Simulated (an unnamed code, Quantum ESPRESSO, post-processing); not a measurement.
# RbCl(001): dielectric constant from slabs in a field, part 3 of 5

How well do thin films like RbCl(001), 5 layers screen a field, with the ions clamped and free?

Quantum ESPRESSO 7.5; plane-wave DFT, LDA, GBRV ultrasoft pseudopotentials; geometry by the unnamed code with PAW datasets.

So far. Step 3 (SCF with pw.x, 5 layers: no field): The run needed 10 iterations to bring the estimated error under 1e-10 Ry; the largest force on any atom, held or free, is 0.16 eV/Å. Step 4 (Potential by pp.x, 5 layers): The vacuum is flat to 0.1 meV/Å, so its level is well defined. Inside the slab the curve depends on the local part of the pseudopotentials; only the vacuum level has a meaning of its own.

## Step 5: SCF with pw.x, 5 layers: field 0.1 V/Å

With the ions clamped, only the electrons screen the field of 0.1 V/Å.

Input file n5.f1.in:

```
&control
  prefix = 'n5.f1'
  outdir = './out'
  pseudo_dir = './pseudo'
  calculation = 'scf'
  tprnfor = .true.
  tefield = .true.
  dipfield = .true.
/
&system
  ibrav = 0
  nat = 10
  ntyp = 2
  ecutwfc = 40
  ecutrho = 200
  occupations = 'fixed'
  edir = 3
  emaxpos = 0.97
  eopreg = 0.04
  eamp = 0.00194469
/
&electrons
  conv_thr = 1e-10
  mixing_beta = 0.5
  electron_maxstep = 120
/
ATOMIC_SPECIES
  Rb  85.4678  rb_lda_v1.uspp.F.UPF
  Cl  35.4500  cl_lda_v1.4.uspp.F.UPF
CELL_PARAMETERS angstrom
  4.72347329830000 0.00000000000000 0.00000000000000
  0.00000000000000 4.72347329830000 0.00000000000000
  0.00000000000000 0.00000000000000 29.36000000000000
ATOMIC_POSITIONS crystal
  Rb  0.000000000000 0.000000000000 0.272939617544
  Cl  0.500000000000 0.500000000000 0.272148555546
  Rb  0.500000000000 0.500000000000 0.385694757710
  Cl  -0.000000000000 0.000000000000 0.385742894235
  Rb  -0.000000000000 0.000000000000 0.499999999138
  Cl  0.500000000000 0.500000000000 0.499999997873
  Rb  0.500000000000 0.500000000000 0.614305236596
  Cl  -0.000000000000 0.000000000000 0.614257114872
  Rb  -0.000000000000 0.000000000000 0.727060379943
  Cl  0.500000000000 0.500000000000 0.727851446542
K_POINTS automatic
  4 4 1 0 0 0
```

On the command line:

```console
$ OMP_NUM_THREADS=1 mpirun -n 8 pw.x -nk 1 -in n5.f1.in > n5.f1.out
```

What it wrote:

```text
[banner, memory and clock lines left out]
Program PWSCF v.7.5 starts
[citation notice left out]

[...]
bravais-lattice index     =            0
     lattice parameter (alat)  =       8.9261  a.u.
     unit-cell volume          =    4420.5426 (a.u.)^3
     number of atoms/cell      =           10
     number of atomic types    =            2
     number of electrons       =        80.00
     number of Kohn-Sham states=           40
     kinetic-energy cutoff     =      40.0000  Ry
     charge density cutoff     =     200.0000  Ry
     scf convergence threshold =      1.0E-10
     mixing beta               =       0.5000
     number of iterations used =            8  plain     mixing
     Exchange-correlation=  SLA  PZ   NOGX NOGC
                           (   1   1   0   0   0   0   0)

[...]
PseudoPot. # 1 for Rb read from file:
     ./pseudo/rb_lda_v1.uspp.F.UPF
     Pseudo is Ultrasoft + core correction, Zval =  9.0
     Generated by new atomic code, or converted to UPF format
     Using radial grid of  881 points,  6 beta functions with:
                l(1) =   0
                l(2) =   0
                l(3) =   1
                l(4) =   1
                l(5) =   2
                l(6) =   2
     Q(r) pseudized with  8 coefficients,  rinner =    1.900   1.900   1.900
                                                       1.900   1.900

     PseudoPot. # 2 for Cl read from file:
     ./pseudo/cl_lda_v1.4.uspp.F.UPF
     Pseudo is Ultrasoft + core correction, Zval =  7.0
     Generated by new atomic code, or converted to UPF format
     Using radial grid of  909 points,  6 beta functions with:
                l(1) =   0
                l(2) =   0
                l(3) =   1
                l(4) =   1
                l(5) =   2
                l(6) =   2
     Q(r) pseudized with  8 coefficients,  rinner =    1.300   1.300   1.300
                                                       1.300   1.300

     atomic species   valence    mass     pseudopotential
     Rb                9.00    85.46780     Rb( 1.00)
     Cl                7.00    35.45000     Cl( 1.00)

     No symmetry found

[...]
number of k points=    10
[...]
Dense  grid:   211097 G-vectors     FFT dimensions: (  45,  45, 250)

     Smooth grid:   150923 G-vectors     FFT dimensions: (  36,  36, 225)

     Initial potential from superposition of free atoms

     starting charge      77.4781, renormalised to      80.0000

     negative rho (up, down):  4.065E-01 0.000E+00

     Adding external electric field

     Computed dipole along edir(3) :
        Dipole               -0.0000 Ry au,         -0.0000 Debye
        Dipole field         -0.0000 Ry au,

        E field amplitude [Ha a.u.]:  1.9447E-03
        Potential amp.        0.2072 Ry
        Total length         53.2631 bohr

     Starting wfcs are   70 randomized atomic wfcs

     Self-consistent Calculation

     iteration #  1     ecut=    40.00 Ry     beta= 0.50
     Davidson diagonalization with overlap
     ethr =  1.00E-02,  avg # of iterations =  1.0

     Threshold (ethr) on eigenvalues was too large:
     Diagonalizing with lowered threshold

     Davidson diagonalization with overlap
     ethr =  4.81E-04,  avg # of iterations =  1.0

     negative rho (up, down):  3.944E-01 0.000E+00

     Adding external electric field

     Computed dipole along edir(3) :
        Dipole                0.2558 Ry au,          0.6502 Debye
        Dipole field          0.0007 Ry au,

        E field amplitude [Ha a.u.]:  1.9447E-03
        Potential amp.        0.1297 Ry
        Total length         53.2631 bohr

     total energy              =    -434.06981922 Ry
     estimated scf accuracy    <       0.40100820 Ry

     iteration #  2     ecut=    40.00 Ry     beta= 0.50
[...]
negative rho (up, down):  3.934E-01 0.000E+00

[...]
Dipole                0.2146 Ry au,          0.5454 Debye
[...]
E field amplitude [Ha a.u.]:  1.9447E-03
[...]
total energy              =    -434.13658382 Ry
     estimated scf accuracy    <       0.03518824 Ry

     iteration #  3     ecut=    40.00 Ry     beta= 0.50
[...]
negative rho (up, down):  3.939E-01 0.000E+00

[...]
Dipole                0.2237 Ry au,          0.5686 Debye
[...]
E field amplitude [Ha a.u.]:  1.9447E-03
[...]
total energy              =    -434.13910259 Ry
     estimated scf accuracy    <       0.00374766 Ry

     iteration #  4     ecut=    40.00 Ry     beta= 0.50
[...]
negative rho (up, down):  3.931E-01 0.000E+00

[...]
Dipole                0.2285 Ry au,          0.5809 Debye
[...]
E field amplitude [Ha a.u.]:  1.9447E-03
[...]
total energy              =    -434.13935024 Ry
     estimated scf accuracy    <       0.00031978 Ry

     iteration #  5     ecut=    40.00 Ry     beta= 0.50
[...]
negative rho (up, down):  3.926E-01 0.000E+00

[...]
Dipole                0.2267 Ry au,          0.5763 Debye
[...]
E field amplitude [Ha a.u.]:  1.9447E-03
[...]
total energy              =    -434.13938987 Ry
     estimated scf accuracy    <       0.00000874 Ry

     iteration #  6     ecut=    40.00 Ry     beta= 0.50
[...]
negative rho (up, down):  3.921E-01 0.000E+00

[...]
Dipole                0.2264 Ry au,          0.5755 Debye
[...]
E field amplitude [Ha a.u.]:  1.9447E-03
[...]
total energy              =    -434.13939666 Ry
     estimated scf accuracy    <       0.00000051 Ry

     iteration #  7     ecut=    40.00 Ry     beta= 0.50
[...]
negative rho (up, down):  3.919E-01 0.000E+00

[...]
Dipole                0.2267 Ry au,          0.5762 Debye
[...]
E field amplitude [Ha a.u.]:  1.9447E-03
[...]
total energy              =    -434.13939676 Ry
     estimated scf accuracy    <       0.00000034 Ry

     iteration #  8     ecut=    40.00 Ry     beta= 0.50
[...]
negative rho (up, down):  3.919E-01 0.000E+00

[...]
Dipole                0.2267 Ry au,          0.5761 Debye
[...]
E field amplitude [Ha a.u.]:  1.9447E-03
[...]
total energy              =    -434.13939685 Ry
     estimated scf accuracy    <          7.0E-09 Ry

     iteration #  9     ecut=    40.00 Ry     beta= 0.50
[...]
negative rho (up, down):  3.919E-01 0.000E+00

[...]
Dipole                0.2267 Ry au,          0.5761 Debye
[...]
E field amplitude [Ha a.u.]:  1.9447E-03
[...]
total energy              =    -434.13939685 Ry
     estimated scf accuracy    <          1.3E-10 Ry

     iteration # 10     ecut=    40.00 Ry     beta= 0.50
[...]
negative rho (up, down):  3.919E-01 0.000E+00

[...]
Dipole                0.2267 Ry au,          0.5761 Debye
[...]
E field amplitude [Ha a.u.]:  1.9447E-03
[...]
End of self-consistent calculation

          k = 0.0000 0.0000 0.0000 ( 18839 PWs)   bands (ev):

   -26.8958 -26.5061 -26.3969 -26.3372 -26.2197 -14.4695 -14.3809 -14.2969
   -14.1804 -13.8170 -11.0607 -10.9580 -10.9580 -10.6488 -10.6131 -10.6131
   -10.5387 -10.4946 -10.4946 -10.4709 -10.4036 -10.4036 -10.3149 -10.3149
   -10.3058  -3.0076  -2.8901  -2.7371  -2.6694  -2.6694  -2.6034  -2.6034
    -2.5936  -2.4902  -2.4902  -2.3623  -2.3623  -2.1993  -2.0494  -2.0494

          k = 0.0000 0.2500 0.0000 ( 18832 PWs)   bands (ev):

   -26.8936 -26.5037 -26.3946 -26.3349 -26.2175 -14.4912 -14.4085 -14.3201
   -14.2036 -13.8443 -11.0501 -10.9422 -10.9281 -10.6312 -10.5954 -10.5874
   -10.5296 -10.4790 -10.4705 -10.4688 -10.3856 -10.3723 -10.3121 -10.3030
   -10.2941  -3.0997  -3.0822  -2.9225  -2.8383  -2.7921  -2.7864  -2.7372
    -2.7220  -2.6620  -2.6159  -2.5803  -2.4903  -2.3552  -2.1890  -2.1784

[...]
highest occupied level (ev):    -2.0494

!    total energy              =    -434.13939685 Ry
     estimated scf accuracy    <          2.2E-11 Ry

     The total energy is the sum of the following terms:
     one-electron contribution =   -1918.74694096 Ry
     hartree contribution      =     975.24308611 Ry
     xc contribution           =    -112.28547230 Ry
     ewald contribution        =     621.65066583 Ry
     electric field correction =      -0.00073553 Ry

     convergence has been achieved in  10 iterations

     negative rho (up, down):  3.919E-01 0.000E+00

     Forces acting on atoms (cartesian axes, Ry/au):

     atom    1 type  1   force =    -0.00000001   -0.00000001    0.00818835
     atom    2 type  2   force =     0.00000002    0.00000002    0.00439813
     atom    3 type  1   force =    -0.00000000   -0.00000002    0.00162677
     atom    4 type  2   force =     0.00000001    0.00000001   -0.00228259
     atom    5 type  1   force =    -0.00000003    0.00000004    0.00191931
     atom    6 type  2   force =     0.00000001   -0.00000000   -0.00191786
     atom    7 type  1   force =     0.00000002   -0.00000003    0.00219950
     atom    8 type  2   force =    -0.00000001   -0.00000001   -0.00155684
     atom    9 type  1   force =     0.00000002    0.00000002   -0.00442799
     atom   10 type  2   force =    -0.00000002   -0.00000001   -0.00814678

     Total force =     0.013959     Total SCF correction =     0.000008

[...]
```

Read from the output:

- free energy: -5906.7674 eV
- dipole along the normal: 0.1199 e·Å
- valence top, on the run's zero: -2.049 eV

## Step 6: Electrostatic potential, 5 layers

Input file n5.f1.pot.in:

```
&inputpp
  prefix = 'n5.f1'
  outdir = './out'
  filplot = 'n5.f1.pot.dat'
  plot_num = 11
/
```

On the command line:

```console
$ OMP_NUM_THREADS=1 mpirun -n 8 pp.x -in n5.f1.pot.in > n5.f1.pot.out
```

Read from the output:

* slope of the potential above: 0.1000 eV/Å
* upper vacuum line continued to the top atoms, over the valence top: 6.157 eV
* slope of the potential below: 0.09998 eV/Å
* lower vacuum line continued to the bottom atoms, over the valence top: 5.792 eV

The slope in the vacuum is 0.100 eV/Å for an applied 0.10 V/Å, as it should be.

Each curve counts from the valence top of its own run.

The potential energy (potential at 0.0 V/Å) oscillates, so the rows of the table below give means over windows of 3.41 Å about each position, cut where the curve ends. Its maxima inside the range that stand out by 2 % of the span (Å: eV): 9.6: 5.95, 13.0: 5.96, 16.3: 5.96, 19.7: 5.95. Its minima: 8.0: -11.2, 11.3: -11.1, 14.7: -11.2, 18.1: -11.1, 21.4: -11.2.

The runs together. Potential energy against z; means over each step:

```
z (Å)  potential at 0.0 V/Å (eV)  potential at 0.1 V/Å (eV)
 1.71                       6.25                       5.19
 5.12                       6.16                       5.41
 8.53                      0.602                     0.0639
11.94                      0.613                      0.217
15.35                      0.607                      0.356
18.76                      0.583                      0.477
22.16                      0.809                      0.850
25.58                       6.25                       6.58
28.98                       6.25                       6.60
```

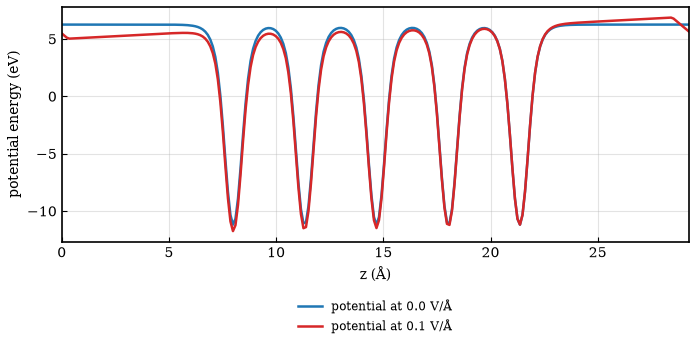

Potential energy, plotted against z.

## Step 7: Clamped-ion dielectric constant from the field inside the slab, 5 layers

Numbers from this step:

- change of slope in the vacuum: 0.09999 eV/Å
- polarisability a cell: 17.27 Å³
- sheet polarisability 4πα/A: 9.728 Å
- change of slope inside: 0.04256 eV/Å
- dielectric constant: 2.350

Running mean over one layer period, set to zero at the slab's centre. Table of change of the potential energy, second field less first by z:

```
z (Å)  change of the potential energy, second field less first (eV)
  0.0                                                        -0.172
  2.5                                                        -0.731
  5.0                                                        -0.483
  7.5                                                        -0.304
 10.0                                                        -0.198
 12.5                                                       -0.0928
 15.0                                                        0.0136
 17.5                                                         0.120
 20.0                                                         0.225
 22.5                                                         0.338
 25.0                                                         0.547
 27.5                                                         0.676
```

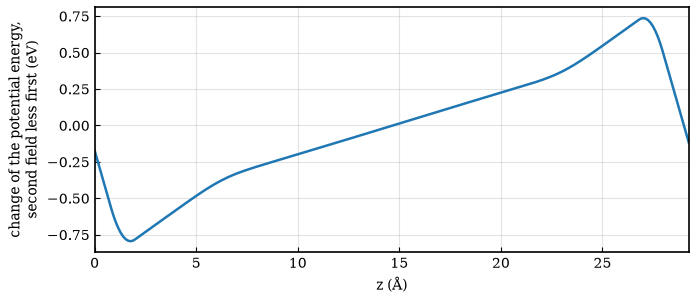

Change of the potential energy, second field less first against z.

ε = 0.1000 / 0.0426 = 2.35.

## Step 8: Relaxing the ions, 5 layers: ions relaxed in a field of 0.0 V/Å

For the ionic share, the slab is first relaxed tightly without a field, by the same code.

n5.r0.in, as its differences from the input of step 5:

```diff
@@ -1,9 +1,11 @@
 &control
-  prefix = 'n5.f1'
+  prefix = 'n5.r0'
   outdir = './out'
   pseudo_dir = './pseudo'
-  calculation = 'scf'
-  tprnfor = .true.
+  nstep = 30
+  forc_conv_thr = 5e-05
+  calculation = 'relax'
   tefield = .true.
   dipfield = .true.
+  etot_conv_thr = 1e-07
 /
@@ -19,3 +21,3 @@
   eopreg = 0.04
-  eamp = 0.00194469
+  eamp = 0.0
 /
@@ -25,2 +27,4 @@
   electron_maxstep = 120
+/
+&ions
 /
```

On the command line:

```console
$ OMP_NUM_THREADS=1 mpirun -n 8 pw.x -nk 1 -in n5.r0.in > n5.r0.out
```

What it wrote:

```text
[banner, memory and clock lines left out]
Program PWSCF v.7.5 starts

          URL

     Presently no symmetry can be used with electric field

     bravais-lattice index     =            0
     lattice parameter (alat)  =       8.9261  a.u.
     unit-cell volume          =    4420.5426 (a.u.)^3
     number of atoms/cell      =           10
     number of atomic types    =            2
     number of electrons       =        80.00
     number of Kohn-Sham states=           40
     kinetic-energy cutoff     =      40.0000  Ry
     charge density cutoff     =     200.0000  Ry
     scf convergence threshold =      1.0E-10
     mixing beta               =       0.5000
     number of iterations used =            8  plain     mixing
     energy convergence thresh.=      1.0E-07
     force convergence thresh. =      5.0E-05
     Exchange-correlation=  SLA  PZ   NOGX NOGC
                           (   1   1   0   0   0   0   0)
     nstep                     =           30

     celldm(1)=   8.926071  celldm(2)=   0.000000  celldm(3)=   0.000000
     celldm(4)=   0.000000  celldm(5)=   0.000000  celldm(6)=   0.000000

     crystal axes: (cart. coord. in units of alat)
               a(1) = (   1.000000   0.000000   0.000000 )
               a(2) = (   0.000000   1.000000   0.000000 )
               a(3) = (   0.000000   0.000000   6.215765 )

     reciprocal axes: (cart. coord. in units 2 pi/alat)
               b(1) = (  1.000000  0.000000  0.000000 )
               b(2) = (  0.000000  1.000000  0.000000 )
               b(3) = (  0.000000  0.000000  0.160881 )

     PseudoPot. # 1 for Rb read from file:
     ./pseudo/rb_lda_v1.uspp.F.UPF
     Pseudo is Ultrasoft + core correction, Zval =  9.0
     Generated by new atomic code, or converted to UPF format
     Using radial grid of  881 points,  6 beta functions with:
                l(1) =   0
                l(2) =   0
                l(3) =   1
                l(4) =   1
                l(5) =   2
                l(6) =   2
     Q(r) pseudized with  8 coefficients,  rinner =    1.900   1.900   1.900
                                                       1.900   1.900

     PseudoPot. # 2 for Cl read from file:
     ./pseudo/cl_lda_v1.4.uspp.F.UPF
     Pseudo is Ultrasoft + core correction, Zval =  7.0
     Generated by new atomic code, or converted to UPF format
     Using radial grid of  909 points,  6 beta functions with:
                l(1) =   0
                l(2) =   0
                l(3) =   1
                l(4) =   1
                l(5) =   2
                l(6) =   2
     Q(r) pseudized with  8 coefficients,  rinner =    1.300   1.300   1.300
                                                       1.300   1.300

     atomic species   valence    mass     pseudopotential
[...]
Rb               0.4999999975        0.4999997473        0.6074658063
Cl              -0.0000000048       -0.0000002571        0.6076860264
Rb              -0.0000000941       -0.0000000026        0.7139815347
Cl               0.4999998829        0.4999999971        0.7144093423

     XML data file
     NEW-OLD atomic charge density approx. for the potential

     negative rho (up, down):  3.947E-01 0.000E+00

     Adding external electric field

     Computed dipole along edir(3) :
        Dipole               -0.0000 Ry au,         -0.0000 Debye
        Dipole field         -0.0000 Ry au,

        Potential amp.        0.0000 Ry
        Total length         53.2631 bohr

     Self-consistent Calculation

     iteration #  1     ecut=    40.00 Ry     beta= 0.50
     Davidson diagonalization with overlap
     ethr =  1.00E-06,  avg # of iterations =  4.0

     Threshold (ethr) on eigenvalues was too large:
     Diagonalizing with lowered threshold

     Davidson diagonalization with overlap
     ethr =  2.79E-09,  avg # of iterations =  5.1

     negative rho (up, down):  3.947E-01 0.000E+00

     Adding external electric field

     Computed dipole along edir(3) :
        Dipole               -0.0000 Ry au,         -0.0000 Debye
        Dipole field         -0.0000 Ry au,

        Potential amp.        0.0000 Ry
        Total length         53.2631 bohr

     total energy              =    -434.14948098 Ry
     estimated scf accuracy    <       0.00000327 Ry

     iteration #  2     ecut=    40.00 Ry     beta= 0.50
     Davidson diagonalization with overlap
     ethr =  4.09E-09,  avg # of iterations =  3.0

     negative rho (up, down):  3.947E-01 0.000E+00

     Adding external electric field

     Computed dipole along edir(3) :
        Dipole               -0.0000 Ry au,         -0.0000 Debye
        Dipole field         -0.0000 Ry au,

        Potential amp.        0.0000 Ry
        Total length         53.2631 bohr

     total energy              =    -434.14948193 Ry
     estimated scf accuracy    <       0.00000050 Ry

     iteration #  3     ecut=    40.00 Ry     beta= 0.50
     Davidson diagonalization with overlap
     ethr =  6.21E-10,  avg # of iterations =  2.0

     negative rho (up, down):  3.947E-01 0.000E+00

     Adding external electric field

     Computed dipole along edir(3) :
        Dipole               -0.0000 Ry au,         -0.0000 Debye
        Dipole field         -0.0000 Ry au,

        Potential amp.        0.0000 Ry
        Total length         53.2631 bohr

     total energy              =    -434.14948203 Ry
     estimated scf accuracy    <       0.00000004 Ry

     iteration #  4     ecut=    40.00 Ry     beta= 0.50
     Davidson diagonalization with overlap
     ethr =  4.59E-11,  avg # of iterations =  3.0

     negative rho (up, down):  3.947E-01 0.000E+00

     Adding external electric field

     Computed dipole along edir(3) :
        Dipole               -0.0000 Ry au,         -0.0000 Debye
        Dipole field         -0.0000 Ry au,

        Potential amp.        0.0000 Ry
        Total length         53.2631 bohr

     total energy              =    -434.14948204 Ry
     estimated scf accuracy    <       0.00000002 Ry

     iteration #  5     ecut=    40.00 Ry     beta= 0.50
     Davidson diagonalization with overlap
[key lines of the parts left out:]
convergence has been achieved in   7 iterations
```

The run ended without convergence.

The SCF cycles converged, but the relaxation ran out of steps (nstep) before the forces met their threshold.

(Part 3 of 5 ends here.)

[Logs are printed without paths, hosts, clocks, repeated set-up lines and the standing remarks that a program may print on its own settings, such as how far it seeks lower states.]

[Hosts, paths, dates, database ids (printed as entryN), source tags and the programs' standing remarks are cut or masked in the printed files.]

[Maps of the electrostatic potential energy from the unnamed code leave out the sawtooth potential of an applied field or a dipole correction, so their vacuum need not be flat; planar profiles and work functions include it.]
